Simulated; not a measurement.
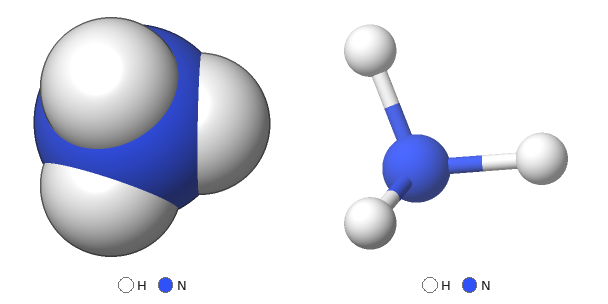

The same structure drawn twice, from different directions.

The computed structure is the end point of a PBE0-D4/def2-TZVP optimisation.

**Give the formula.**

NH₃, 4 atoms: 1 nitrogen and 3 hydrogen.

**Give the symmetry (Schoenflies symbol).**

C3v.

**Count the bonded pairs by element.**

3 N–H. Sticks follow a distance rule.

**How many sets of symmetry-equivalent atoms are there?**

2: 3 H, 1 N.

The parts below concern this one geometry. Atoms keep their numbers from picture to picture.

## Vibrations

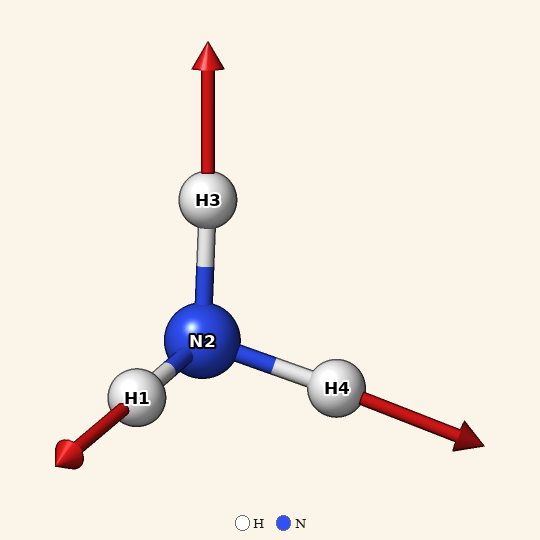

The arrows show one normal mode. Harmonic vibrations computed with RKS PBE0-D4/def2-TZVP at a stationary point of the same level.

**Describe the motion.**

Mostly in-phase stretching of 3 N–H bonds.

**At what wavenumber does it lie?**

3501 cm⁻¹; it is mode 4 of 6 counted from the lowest.

## Thermal motion

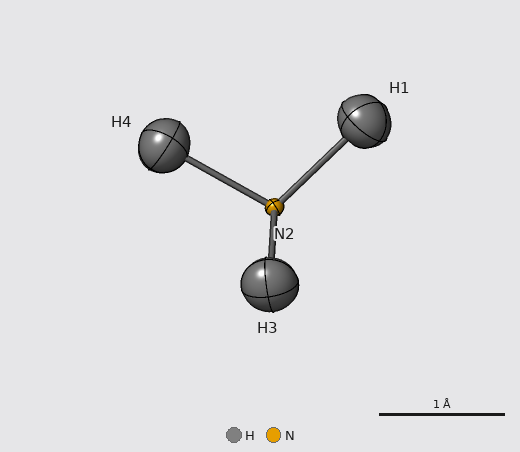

Displacement ellipsoids at the 50 % level, enlarged 2 times, from the internal vibrations of the free molecule (harmonic, no overall translation or rotation; no half-axis is drawn under 0.075 Å). Vibrations computed with RKS PBE0-D4/def2-TZVP. Temperature: 298 K.

**Which atom moves most?**

H1, H3, H4, with U_eq = 0.0051 Å².

List U_eq and the three principal root-mean-square amplitudes for each kind of atom.

```json
{"atom": "H1, H3, H4", "U_eq (Å²)": "0.0051", "rms amplitudes (Å)": "0.066, 0.074, 0.074"}
{"atom": "N2", "U_eq (Å²)": "0.00011", "rms amplitudes (Å)": "0.008, 0.008, 0.014"}
```

## Charges

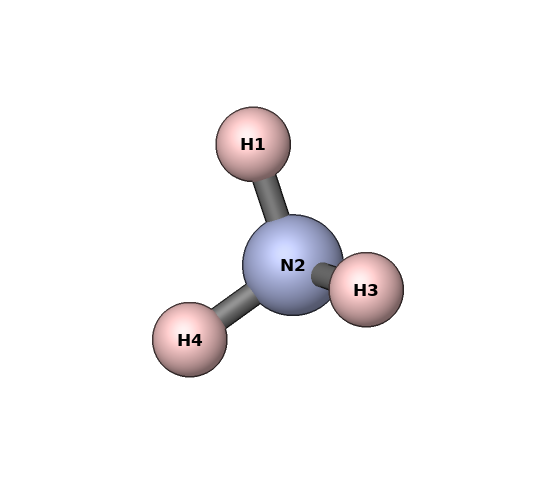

The questions are on Mulliken charges. Level of theory: RKS PBE0-D4/def2-TZVP.

List the Mulliken charges.

```
atom  value (e)
  H1       0.23
  N2      −0.70
  H3       0.23
  H4       0.23
```

Mulliken values depend strongly on the basis set and can even reverse the polarity of a bond.

Wall times with 4 atoms in the input: PBE0-D4/def2-TZVP relaxation, 0.8 s; PBE0-D4/def2-TZVP vibrational analysis, 1.5 s. They ran on 4 threads of Arm Neoverse V1. Launch command: `dft run in.yaml --threads 4 --pin off --events-out ev --progress --plain --max-ram 9574MiB`. This isn't a like-for-like benchmark. The hosts were shared, and the program was a development build.
